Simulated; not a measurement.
**What other settings do to the phonons of BeHg2 (built on the sites of a database entry of CaHg2)**

Wanted: the effect of changed and faulty phonon settings on BeHg2 (built on the sites of a database entry of CaHg2).

Program: an electronic-structure code. Level of theory: DFT PBEsol, scalar-relativistic, plane waves, PAW. Results are calculated unless marked as measured.

The structure was built from a prototype and need not be the compound's stable phase.

### 1. Set-up

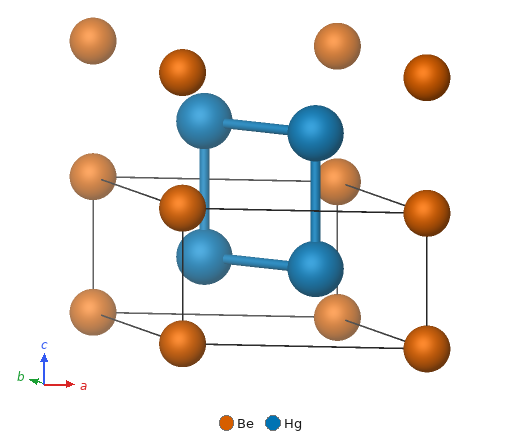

The starting structure, seen slightly off an axis (beryllium orange, mercury blue). 1×1×2 cells are drawn. Some periodic images of atoms are drawn too.

Structure file:

```cif
data_structure
_symmetry_space_group_name_H-M 'P 1'
_symmetry_Int_Tables_number 1
_cell_length_a 4.9531
_cell_length_b 4.9531
_cell_length_c 2.7426
_cell_angle_alpha 90.000
_cell_angle_beta 90.000
_cell_angle_gamma 120.000
_cell_volume 58.27
loop_
_atom_site_label
_atom_site_type_symbol
_atom_site_fract_x
_atom_site_fract_y
_atom_site_fract_z
_atom_site_occupancy
Be1 Be 0.00000 0.00000 0.00000 1
Hg2 Hg 0.33333 0.66667 0.50000 1
Hg3 Hg 0.66667 0.33333 0.50000 1
```

### 2. Modes at Γ

The cell comes from relaxations at this level that are not shown. The zone centre comes first: it holds the modes that light can see, as far as symmetry allows. No field response is asked, since the mesh shows no gap.

The input, input.yaml:

```yaml
crystal:
  lattice:
    - [4.9530874352, -3.3949e-06, 0.0]
    - [-2.4765407775, 4.2895012435, 0.0]
    - [0.0, 0.0, 2.7426324271]
  atoms:
    - { symbol: Be, position: [0.0, 0.0, 0.0] }
    - { symbol: Hg, position: [0.3333333333, 0.6666666667, 0.5] }
    - { symbol: Hg, position: [0.6666666667, 0.3333333333, 0.5] }
kpoints:
  mp_grid: { grid: [12, 12, 16] }
hamiltonian:
  xc: pbesol
scf:
  occupations: { method: methfessel_paxton, width: 0.2 }
output:
  eigenvalues: true
phonons:
  method: dfpt
```

Launch:

```console
$ dft run input.yaml --threads 8 --pin off --max-ram 14336MiB --backend cpu --events-out ev --progress --plain --runs-dir out
```

Numbers of over 12 decimals in the logs are rounded to 6 here.

What it wrote:

```text
Engine: dft, x86_64-unknown-linux-gnu
Pseudopotentials: kind: paw
Pseudopotential: Be, paw, valence charge 2, recommended cutoff 420 eV (normal), Be.paw
Pseudopotential: Hg, paw, valence charge 20, recommended cutoff 420 eV (normal), Hg.paw
Functional definition: PBEsol
  exchange = pbesol_x
  correlation = pbesol_c
Crystal: 3 atoms, lattice volume = 58.271 Å³
Basis set: ecut = 420 eV, 1131 PW (Γ), exchange–correlation on 72×72×40 points (8 copies of the dense FFT grid, shifted against one another)
Bands: 26, of which v1, the nominal top of the filled ones, is band 21 counted from 1 (20 counted from 0)
Symmetry: 24 space group operations
k-points: 632 of 2304 (irreducible under 2 space group operations, time reversal used)
Non-local potential: Be, projectors of the file, l = 0: 2, l = 1: 2, l = 2: 1
Non-local potential: Hg, projectors of the file, l = 0: 3, l = 1: 2, l = 2: 2, l = 3: 1
PAW form: soft (Blöchl's): semilocal exchange-correlation on the pseudo side does not see the compensation charge
PAW frozen core: Be, regenerated for the run's functional, and the local potential with it (the file was generated under x = pbe(κ = 0.804, μ = 0.219515), c = pbe(β = 0.066725))
PAW frozen core: Hg, regenerated for the run's functional, and the local potential with it (the file was generated under x = pbe(κ = 0.804, μ = 0.219515), c = pbe(β = 0.066725))
PAW one-centre angular grid: Be, 110 points (default); XC on 64 Gauss nodes
PAW one-centre angular grid: Hg, 590 points (default); XC on 64 Gauss nodes
Initial density: superposition of atomic densities (neutral atoms: chi_scale 0, normalization atom), corrected by the library's trained network
Initial wavefunctions: pseudopotential atomic-orbital guess
Functional: x = pbesol(κ = 0.804, μ = 0.123457), c = pbesol(β = 0.046)
SCF iter   1: F=—  HF=-27424.531196 eV  |F-HF|=—  |Δ(HF+E_count)|=         —  Δρ=3.84e-3  dr2=1.12e-2  ethr=1.77e-3  ⟨swp⟩=5.1  Hψ=64209  notcnv=0
preconditioner: auto → Kerker (q_TF=auto, 2.583 Å⁻¹)  [metal: Δε(μ)=0.047 eV  Ē_g=10.484 eV  σ=0.200 eV  W_gap=0.20  n_scr=14 (ndim 8)  ℏωp=24.8 eV  f_vac=0.000  D(μ)=0.99/eV (n_scr^D=6)]
SCF iter   2: F=—  HF=-27424.530632 eV  |F-HF|=—  |Δ(HF+E_count)|=   5.65e-4  S|Δr|=    0.00e0  Δρ=2.24e-3  dr2=4.86e-3  ethr=2.66e-5  ⟨swp⟩=2.1  Hψ=26784  notcnv=0
SCF iter   3: F=—  HF=-27424.529370 eV  |F-HF|=—  |Δ(HF+E_count)|=   1.26e-3  S|Δr|=    0.00e0  Δρ=4.67e-4  dr2=3.47e-4  ethr=1.16e-5  ⟨swp⟩=1.8  Hψ=17458  notcnv=0
SCF iter   4: F=—  HF=-27424.529277 eV  |F-HF|=—  |Δ(HF+E_count)|=   9.34e-5  S|Δr|=    0.00e0  Δρ=1.37e-4  dr2=4.93e-6  ethr=8.25e-7  ⟨swp⟩=1.9  Hψ=17437  notcnv=0
SCF iter   5: F=—  HF=-27424.529282 eV  |F-HF|=—  |Δ(HF+E_count)|=   5.33e-6  S|Δr|=    0.00e0  Δρ=2.51e-5  dr2=3.07e-7  ethr=1.17e-8  ⟨swp⟩=2.5  Hψ=26963  notcnv=0
SCF iter   6: F=—  HF=-27424.529281 eV  |F-HF|=—  |Δ(HF+E_count)|=   1.36e-6  S|Δr|=    0.00e0  Δρ=6.80e-6  dr2=2.48e-8  ethr=7.32e-10  ⟨swp⟩=1.1  Hψ=16235  notcnv=0
SCF iter   7: F=—  HF=-27424.529281 eV  |F-HF|=—  |Δ(HF+E_count)|=  3.86e-10  S|Δr|=    0.00e0  Δρ=8.48e-7  dr2=4.70e-10  ethr=5.91e-11  ⟨swp⟩=1.6  Hψ=18306  notcnv=0
SCF iter   8: F=—  HF=-27424.529281 eV  |F-HF|=—  |Δ(HF+E_count)|=  5.82e-11  S|Δr|=    0.00e0  Δρ=1.50e-7  dr2=1.35e-11  ethr=1.12e-12  ⟨swp⟩=2.6  Hψ=25618  notcnv=0
SCF iter   9: F=-27424.529281 eV  HF=-27424.529281 eV  |F-HF|=3.64e-12  |Δ(HF+E_count)|=  3.64e-12  S|Δr|=    0.00e0  Δρ=3.40e-8  dr2=8.48e-13  ethr=1.00e-12  ⟨swp⟩=6.6  Hψ=67628  notcnv=0
the search or the solves at the SCF's close seem to have found levels that the self-consistency loop had missed (the run counts 2). By its estimate they hold under 1e-12 electrons; where the run keeps them, the occupations were computed again with them
SCF 1 converged in 9 iterations: F = -27424.529281 eV  dr2 = 8.48e-13
  greatest PAW one-centre occupation: 1.000 electrons in one spin orbital (limit 2), on the Hg atom at site 2 (counted from 0), in its partial waves of l = 0
DFPT response loops at Γ: preconditioner auto → Kerker (q_TF=auto, 2.583 Å⁻¹) (partly filled bands, converged f_vac=0.000); β = 1.00, the filter's whole step (`scf.mixing.beta` (0.50) is not read by the response loops under this deck's `scf.mixing.preconditioner`; to damp them name `kerker` or `kerker_dos`, under which they read `scf.mixing.beta`, and type it under 1.00, their step now; both keys bind the ground state too); Broyden in place of MSR1
SCF converged after 9 iterations
Stability not checked: this state was not tested for a lower state beside it, because cold or Methfessel-Paxton smearing, or corrected tetrahedra, fill the levels in a way that the test cannot read (fill_not_monotonic; see scf.lower_state_search)
Free energy (F): -27424.529281 eV
Harris-Foulkes:  -27424.529281 eV  (|F-HF|=3.64e-12)
Internal energy: -27424.529369 eV  (E = F + TS)
E sigma→0 (E₀):  -27424.529303 eV
Entropy (-TS):   0.000088 eV (0.029 meV/atom)
Fermi energy:    13.417056 eV
Step filling:    the computed levels leave a gap of 0.0000 eV = 0.0 smearing widths at the electron count; against every level under it full and every level over it empty, smearing changes F+E_penalty+E_count by -0.453 meV and its σ→0 estimate by -0.475 meV
--- Per-component energies (eV) ---
  E_band       = -836.006136
  E_kinetic    = 1223.657607
  E_local      = -6105.802004  (includes V_loc(G=0)·N_el)
  E_nonlocal   = 154.652555
  E_hartree    = 2660.792778
  E_xc         = -456.642567
  E_vxc        = -543.238903  (∫ρ·V_xc dr)
  E_paw        = -19657.053348  (= ΣΔE_a)
  E_vpaw       = -886.862680  (= ΣTr[D̂ρ^β])
  E_aug_tail   = 0.001788  (compensation charges beyond the density's cutoff)
  E_ewald      = -5244.803012
  E_core_change = 0.666834  (= ΣΔE_core)
  E_smearing   = 0.000088  (= −TS)
  E_closure    = 0.000000  (closes the sum)
  Σ components = -27424.529281   (vs F -27424.529281, Δ=0.00e0)
--- Band table (eV; the first three rows and the last of 632) ---
  k-point 0: bands = [... 17 lower, 7.2110, 7.2110, 12.9296, 13.0081, 13.9739, 13.9739, 14.2145, 14.2145, ... 1 higher]
  k-point 1: bands = [... 17 lower, 7.1552, 7.1552, 12.9728, 13.0493, 14.1225, 14.1225, 14.2868, 14.2868, ... 1 higher]
  k-point 2: bands = [... 17 lower, 7.0020, 7.0020, 13.1039, 13.1778, 14.4971, 14.4971, 14.5417, 14.5417, ... 1 higher]
  k-point 631: bands = [... 17 lower, 7.7239, 11.5078, 12.1315, 13.2878, 13.6350, 14.2772, 14.7941, 18.3142, ... 1 higher]
--- Phonons (Γ-DFPT): 4 representative perturbations + reference, on 632 of 2304 k-points (Σ response iterations 12) ---
  k mesh reduced under 2 symmetry operations, with k and −k counted as one. Each operation leaves every solved perturbation unchanged. A smaller set is not used because it would not reduce the number of displacements times k-points to solve
  ASR residual: 3.660e-5 → 0.000e0 eV/Å²; symmetrization residual: 4.988e-4 eV/Å²
  ASR residual per site (eV/Å²): 2.79e-5 3.66e-5 3.66e-5
  Γ frequencies (cm⁻¹): -119.16 -119.16 -91.31 -23.60 0.00 0.00 0.00 105.39 105.39
  non-analytic LO–TO correction: not included (Born effective charges unavailable; polar crystals: no LO–TO splitting at Γ)
```

Elapsed: 26 s, on 8 threads of AMD EPYC 9R45, shared host; peak memory 2.5 GiB.

The column dr2 measures how far the density is from self-consistency, as an energy; F and HF (Harris–Foulkes) agree once it is small.

Numbers from this step:

| Property | Result |
| --- | --- |
| volume per atom | 19.42 Å³ |
| gap on the k-mesh | 0 eV |
| sum-rule residual before enforcement | 3.66e-5 eV/Å² |
| point group | 6/mmm |
| highest optical mode at the zone centre (no LO-TO term) | 105.4 cm⁻¹ |
| lowest optical zone-centre mode | -119.2 cm⁻¹ |

Patterns of degenerate modes are one choice out of their space. The modes at Γ (shares of kinetic energy by element, %) (negative means imaginary):

| mode | frequency (cm⁻¹) | symmetry | Be % | Hg % |
| --- | --- | --- | --- | --- |
| 1 | -119.2 | E1u | 98 | 2 |
| 2 | -119.2 | E1u | 98 | 2 |
| 3 | -91.3 | A2u | 98 | 2 |
| 4 | -23.6 | B1g | 0 | 100 |
| 5 | 0.0 | acoustic | 2 | 98 |
| 6 | 0.0 | acoustic | 2 | 98 |
| 7 | 0.0 | acoustic | 2 | 98 |
| 8 | 105.4 | E2g | 0 | 100 |
| 9 | 105.4 | E2g | 0 | 100 |

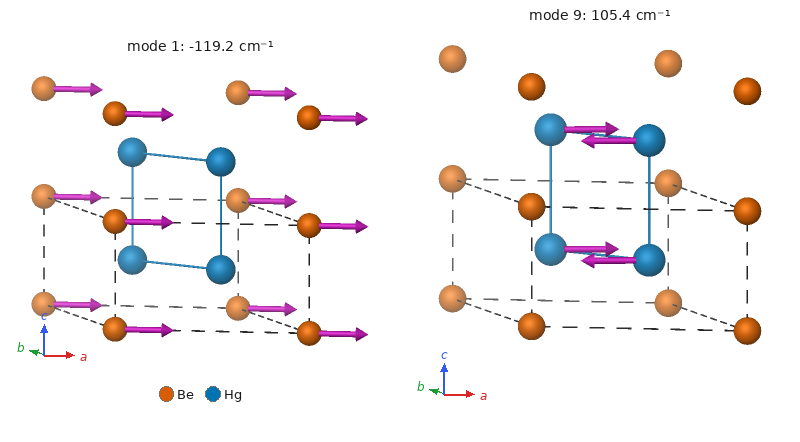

Displacement patterns of modes 1 and 9 at Γ; arrows are exaggerated. 1×1×2 cells are drawn. Some periodic images of atoms are drawn too.

Before it was imposed, the acoustic sum rule was missed by 3.7e-5 eV/Å². Small misses are needed for a sound result but don't prove that mesh and cutoff are converged. The lowest optical mode is imaginary, 119.2i cm⁻¹, so the energy falls along it.

### 3. Phonons on a q mesh

Stability and thermal properties need the whole zone. Linear response on a 3×3×4 q mesh gives force constants as far as a supercell of that size would.

Changes to input.yaml since step 2:

```diff
@@ -19 +19,9 @@
   method: dfpt
+  qmesh: [3, 3, 4]
+  temperatures: { t_max: 1000, t_step: 50 }
+  qpath:
+    path:
+      - [[0.0, 0.0, 0.0], [0.5, 0.0, 0.0], [0.33333333, 0.33333333, 0.0], [0.0, 0.0, 0.0], [0.0, 0.0, 0.5], [0.5, 0.0, 0.5], [0.33333333, 0.33333333, 0.5], [0.0, 0.0, 0.5]]
+      - [[0.5, 0.0, 0.5], [0.5, 0.0, 0.0]]
+      - [[0.33333333, 0.33333333, 0.5], [0.33333333, 0.33333333, 0.0]]
+    npoints: 10
```

What it wrote:

```text
Warning: phonons: the dynamical matrix that this run interpolates holds no multipole term above the dipole-dipole one, and a site of this crystal is no centre of inversion, so its interpolated transverse optical and acoustic branches and sound speeds can stay off near Gamma, and the density of states and the thermodynamics with them. What a run solves at a wave vector of phonons.qpoints, Gamma apart, where the deck admits one, is free of this, and under fd what a larger phonons.supercell samples
[...]
Crystal: 3 atoms, lattice volume = 58.271 Å³
Basis set: ecut = 420 eV, 1131 PW (Γ), exchange–correlation on 72×72×40 points (8 copies of the dense FFT grid, shifted against one another)
Bands: 26, of which v1, the nominal top of the filled ones, is band 21 counted from 1 (20 counted from 0)
Symmetry: 24 space group operations
k-points: 171 of 2304
[...]
SCF iter   1: F=—  HF=-27424.531208 eV  |F-HF|=—  |Δ(HF+E_count)|=         —  Δρ=3.84e-3  dr2=1.12e-2  ethr=1.77e-3  ⟨swp⟩=5.2  Hψ=17386  notcnv=0
[...]
SCF iter   9: F=-27424.529281 eV  HF=-27424.529281 eV  |F-HF|=7.28e-12  |Δ(HF+E_count)|=  3.64e-12  S|Δr|=    0.00e0  Δρ=3.65e-8  dr2=1.01e-12  ethr=1.00e-12  ⟨swp⟩=6.6  Hψ=18343  notcnv=0
[...]
SCF 1 converged in 9 iterations: F = -27424.529281 eV  dr2 = 1.01e-12
[...]
iter 1 solved again at ethr=4.78e-8 eV; its pass at ethr=3.10e-3 eV (dr2=2.01e-5 eV) is discarded
SCF iter   1: F=—  HF=-27424.529281 eV  |F-HF|=—  |Δ(HF+E_count)|=         —  Δρ=1.90e-7  dr2=1.11e-11  ethr=4.78e-8  ⟨swp⟩=3.0  Hψ=29403  notcnv=0
eigensolver tolerance schedule: the retry pair's looser diagonalisation over-reported the residual by 1801102.02 of it (diagonalisation noise at an unbounded share of the residual, at the tolerance the schedule requests for it); recorded, not acted on — ethr = c·dr2/N_el stays at c = 1.0e-1
[...]
SCF iter   2: F=—  HF=-27424.529281 eV  |F-HF|=—  |Δ(HF+E_count)|=   2.99e-7  S|Δr|=    0.00e0  Δρ=7.78e-8  dr2=2.05e-12  ethr=1.00e-12  ⟨swp⟩=3.5  Hψ=18852  notcnv=0
SCF iter   3: F=-27424.529281 eV  HF=-27424.529281 eV  |F-HF|=2.18e-11  |Δ(HF+E_count)|=  7.28e-12  S|Δr|=    0.00e0  Δρ=5.47e-8  dr2=1.17e-12  ethr=1.00e-12  ⟨swp⟩=1.0  Hψ=9576  notcnv=0
SCF 2 converged in 3 iterations: F = -27424.529281 eV  dr2 = 1.17e-12
phonons: the bands overlap, so this run is a metal and interpolates without the dipole-dipole term. If the crystal is really an insulator or semiconductor, its LO-TO splitting is missing
NSCF: frozen V_eff on 171 k-points
[...]
DFPT response loops at q = (0, 0, 0) (fractional): preconditioner auto → Kerker (q_TF=auto, 2.583 Å⁻¹) (partly filled bands, converged f_vac=0.000); β = 1.00, the filter's whole step (`scf.mixing.beta` (0.50) is not read by the response loops under this deck's `scf.mixing.preconditioner`; to damp them name `kerker` or `kerker_dos`, under which they read `scf.mixing.beta`, and type it under 1.00, their step now; both keys bind the ground state too); Broyden in place of MSR1
[...]
SCF converged after 9 iterations
[...]
Free energy (F): -27424.529281 eV
[...]
Internal energy: -27424.529369 eV  (E = F + TS)
E sigma→0 (E₀):  -27424.529303 eV
Entropy (-TS):   0.000088 eV (0.029 meV/atom)
Fermi energy:    13.417056 eV
[...]
--- Band table (eV; the first three rows and the last of 171) ---
  k-point 0: bands = [... 17 lower, 7.2110, 7.2110, 12.9296, 13.0081, 13.9739, 13.9739, 14.2145, 14.2145, ... 1 higher]
  k-point 1: bands = [... 17 lower, 7.1552, 7.1552, 12.9728, 13.0493, 14.1225, 14.1225, 14.2868, 14.2868, ... 1 higher]
  k-point 2: bands = [... 17 lower, 7.0020, 7.0020, 13.1039, 13.1778, 14.4971, 14.4971, 14.5417, 14.5417, ... 1 higher]
  k-point 170: bands = [... 17 lower, 7.4449, 11.8351, 12.9421, 12.9421, 13.2020, 13.2020, 14.4785, 19.1779, ... 1 higher]
--- Phonons (Γ-DFPT): 4 representative perturbations + reference (Σ response iterations 12) ---
  ASR residual: 2.955e-5 → 0.000e0 eV/Å²; symmetrization residual: 1.724e-6 eV/Å²
  ASR residual per site (eV/Å²): 2.74e-5 2.96e-5 2.96e-5
  Γ frequencies (cm⁻¹): -119.16 -119.16 -91.31 -23.60 0.00 0.00 0.00 105.39 105.39
--- Phonons (arbitrary-q DFPT): 9 irreducible q on the 3×3×4 mesh ---
  q = [0.0000, 0.0000, 0.0000] (star 1, of the zone-centre solve; hermiticity 8.19e-7, symmetrization 3.34e-8): -119.16 -119.16 -91.31 -23.60 0.00 0.00 0.00 105.39 105.39
  q = [0.0000, 0.0000, 0.2500] (star 2, 4 solved perturbations in 2976 linear systems a pass and spin channel, the states on 1184 of 2304 k-point pairs; hermiticity 4.18e-7, symmetrization 4.50e-8): -157.00 -133.92 -133.92 -26.02 -26.02 94.59 94.59 100.50 112.31
[...]
sum rule: each row above includes the acoustic sum rule's correction from the zone centre's row sums; it moved no ω² by more than (0.91 cm⁻¹)²
  mesh force constants: q→R imaginary residual 1.24e-16; ASR residual 2.955e-5 → 0.000e0 eV/Å²; symmetrization residual 8.882e-15 eV/Å²
  interpolated dispersion: 93 rows × 9 modes
  density of states and harmonic sums: on the 15×15×24 q-mesh, interpolated from the force constants of a 3×3×4 supercell (no non-analytic term)
  largest difference from the sums on the solved wave vectors: F 1.13e-1 eV, S 1.44e-4 and C_V 3.22e-5 eV/K
  zero-point energy: 0.025131 eV/cell   skipped modes (ω ≤ 0): 1586, of them read as no rigid motion or as one in doubt: 1583 (4.411e0 modes/cell left out, lowest -173.12 cm⁻¹)   left out of the sums: 4.90e-1 of the cell's modes: C_V's classical limit lies that fraction below 3 k_B per atom; for a crystal, a wire or a layer, F and S can be off by more, and a phonons.interpolated_qmesh denser along its periods is the remedy for the sampling
```

Elapsed: 6.8 min, on 8 threads; peak memory 6.8 GiB; 43 min of CPU time.

This step gave:

```
sum-rule residual before enforcement                    : 2.96e-5 eV/Å²
lowest frequency on the path                            : -173.1 cm⁻¹
highest frequency on the path or at a solved wavevector : 165.8 cm⁻¹
lowest mode on the q mesh (acoustic modes at Γ apart)   : -173.1 cm⁻¹
```

Frequencies (cm⁻¹) solved at each irreducible wavevector; negative means imaginary. Frequencies by wavevector, by row:

| q in reciprocal lattice units | star | mode 1 | mode 2 | mode 3 | mode 4 | mode 5 | mode 6 | mode 7 | mode 8 | mode 9 |
| --- | --- | --- | --- | --- | --- | --- | --- | --- | --- | --- |
| 0 0 0 | 1 | -119.2 | -119.2 | -91.3 | -23.6 | 0 | 0 | 0 | 105.4 | 105.4 |
| 0 0 0.25 | 2 | -157 | -133.9 | -133.9 | -26 | -26 | 94.6 | 94.6 | 100.5 | 112.3 |
| 0 0 -0.5 | 1 | -165.4 | -149.6 | -149.6 | -45 | -45 | 84 | 84 | 150.7 | 165.8 |
| 0 0.3333 0 | 6 | -139.5 | -128.7 | -84.8 | -35.2 | -23.3 | -13.6 | 40.2 | 97 | 111.4 |
| 0 0.3333 0.25 | 12 | -149.5 | -137.3 | -109.6 | -44.6 | 23.8 | 85.9 | 100.7 | 105 | 111.2 |
| 0 0.3333 -0.5 | 6 | -158 | -147.3 | -78.1 | -54.4 | -16.9 | 78.3 | 87.8 | 153.9 | 162.9 |
| 0.3333 0.3333 0 | 2 | -134 | -134 | -87.1 | -48.4 | -23.5 | -23.5 | 77.3 | 77.3 | 113.5 |
| 0.3333 0.3333 0.25 | 4 | -142.9 | -114.9 | -114.9 | -53.6 | 63.2 | 63.2 | 105.2 | 108.1 | 108.1 |
| 0.3333 0.3333 -0.5 | 2 | -173.1 | -83.2 | -83.2 | -54.9 | 53.7 | 53.7 | 94.7 | 158.8 | 158.8 |

Symmetry leaves 9 wavevectors to solve. The lowest mode among them, the acoustic zeros apart, lies at q = (0.333, 0.333, -0.5) and is imaginary, 173.1i cm⁻¹, so the energy falls along it.

(Continued in part 2 of 2.)

[Logs are printed without paths, hosts, clocks, repeated set-up lines and the standing remarks that a program may print on its own settings, such as how far it seeks lower states.]

[Hosts, paths, dates, database ids (printed as entryN), source tags and the programs' standing remarks are cut or masked in the printed files.]
